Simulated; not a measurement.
**Al3BClH5O: density, localisation and related maps**

The calculation's input:

```
crystal:
  periodic: [false, false, false]
  atoms:
    - { symbol: B, position_ang: [-1.4711, -1.0703, 1.4356] }
    - { symbol: Al, position_ang: [-0.2745, -0.362, -0.0786] }
    - { symbol: Al, position_ang: [0.1128, -1.7712, -2.092] }
    - { symbol: Al, position_ang: [0.8986, 1.8716, 0.1067] }
    - { symbol: O, position_ang: [0.5291, 2.9012, 1.5687] }
    - { symbol: Cl, position_ang: [2.1697, 2.5794, -1.4975] }
    - { symbol: H, position_ang: [-1.6858, -0.3469, 2.3764] }
    - { symbol: H, position_ang: [-2.0006, -2.0649, 1.3262] }
    - { symbol: H, position_ang: [1.1186, -1.23, -3.1914] }
    - { symbol: H, position_ang: [-0.5528, -3.2008, -2.1817] }
    - { symbol: H, position_ang: [1.2214, 2.6371, 2.2481] }
basis:
  gaussian: { orbitals: "6-31G" }
hamiltonian:
  xc: b3lyp
relax:
  f_tol: 0.02
  max_steps: 50
output:
  orbitals: {}
```

Command:

```sh
dft run input.yaml --threads 1 --pin off --max-ram 2048MiB --backend cpu --events-out ev --progress --plain --runs-dir out
```

The fields are those of the run's last geometry, not of the input's.

Method: RKS B3LYP/6-31G.

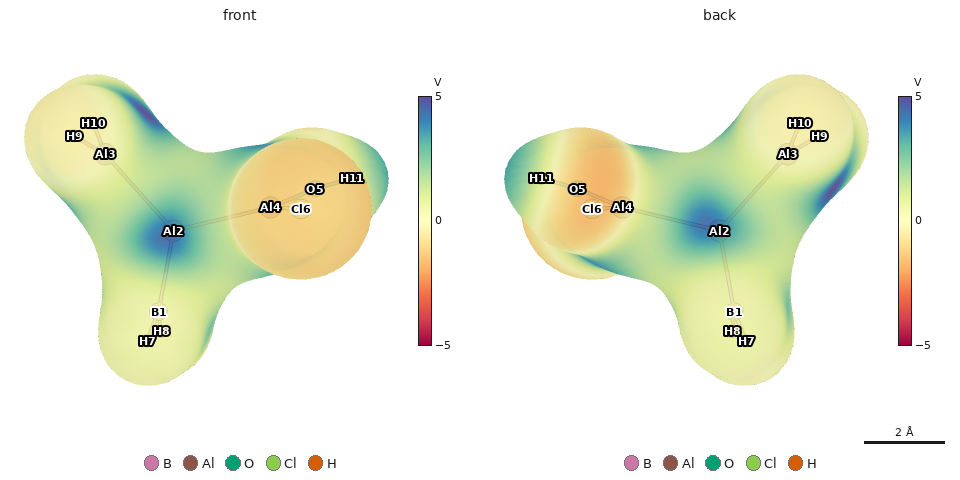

Figure 1. The molecular electrostatic potential painted on the density surface at 0.004 e/bohr³, seen from the front and from behind; red is negative and blue positive.

Q: Which sites attract a positive test charge, and which a negative one?

A: A positive charge is drawn to the negative regions and a negative charge to the positive ones. The most negative region (about −1.7 V) lies over O5, the most positive (about +4.8 V) over Al3. O5 is a likely acceptor of a hydrogen bond.

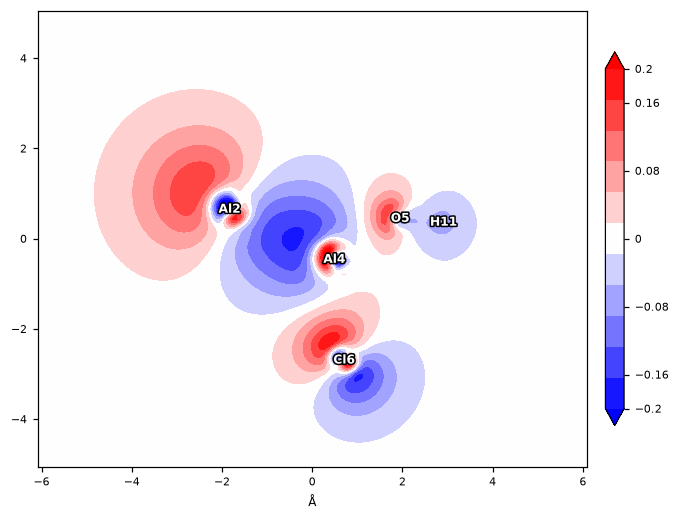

Figure 2. One frontier orbital on the plane of atoms Al4, O5 and H11 (values in Å⁻³ᐟ²; the overall sign is arbitrary).

Q: Which orbital is it: HOMO or LUMO?

A: The HOMO, at −6.86 eV. It lies mainly on Al2 (about 30 %), Al3 (about 30 %), Al4 (about 10 %) and B1 (about 10 %).

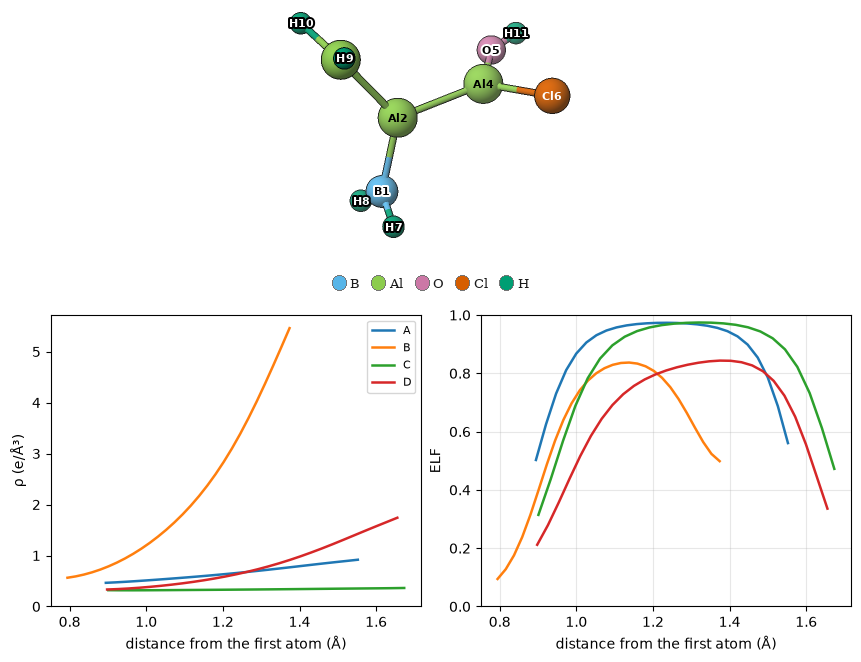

Figure 3. Total electron density and electron localisation function along straight lines between neighbouring atoms. The curves leave out the atomic cores. The structure is drawn too.

Q: Which curve belongs to which contact (Al–Al, Al–B, Al–Cl and Al–O)? The first atom named is at distance zero.

A: Curve A: Al–B (2.10 Å): the density is about 0.54 e/Å³ at the midpoint; the ELF peaks at about 1 between the atoms (localised, covalent bonding). Curve B: Al–O (1.72 Å): the density is about 0.67 e/Å³ at the midpoint; the ELF peaks at about 0.85 in the valence shell of O, 0.6 Å from its nucleus, and is about 0.25 at the midpoint. Curve C: Al–Al (2.57 Å): ρ is about 0.33 e/Å³ halfway; the ELF peaks at about 1 between the atoms, as expected for a covalent bond. Curve D: Al–Cl (2.24 Å): the density is about 0.48 e/Å³ at the midpoint; the ELF peaks at about 0.85 in the valence shell of Cl, 0.9 Å from its nucleus, and is about 0.75 at the midpoint.

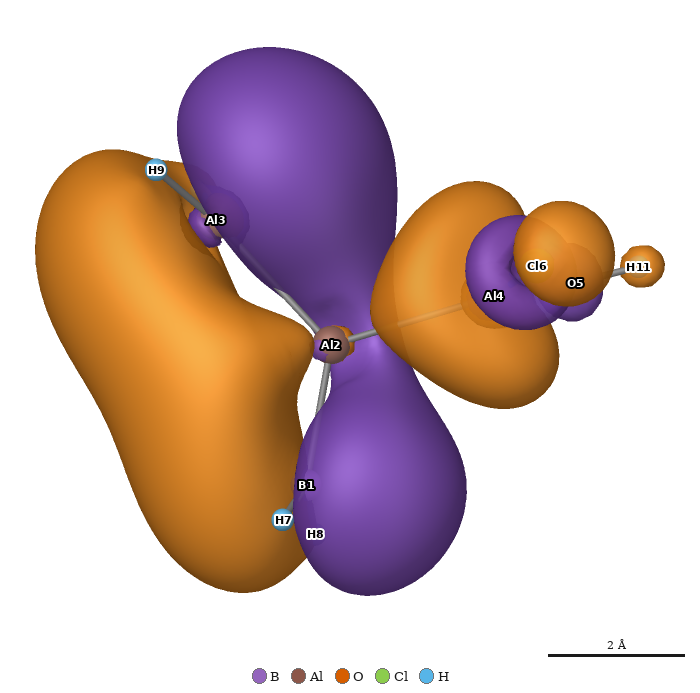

Figure 4. The LUMO at ±0.04 Å⁻³ᐟ² (orange and purple are the two phases), seen at a tilt.

Q: Describe this orbital and give its energy.

A: By Hirshfeld shares it lies mainly on Al3 (about 35 %), B1 (about 30 %), Al2 (about 15 %) and Al4 (about 10 %). Its energy is −2.70 eV.

Run time: the B3LYP/6-31G relaxation behind this (11 atoms in its input) took 9 min of wall time on one thread of Arm Neoverse N1, with a peak memory of 0.2 GiB. The host was shared, so the time is rough. The program was a development build.
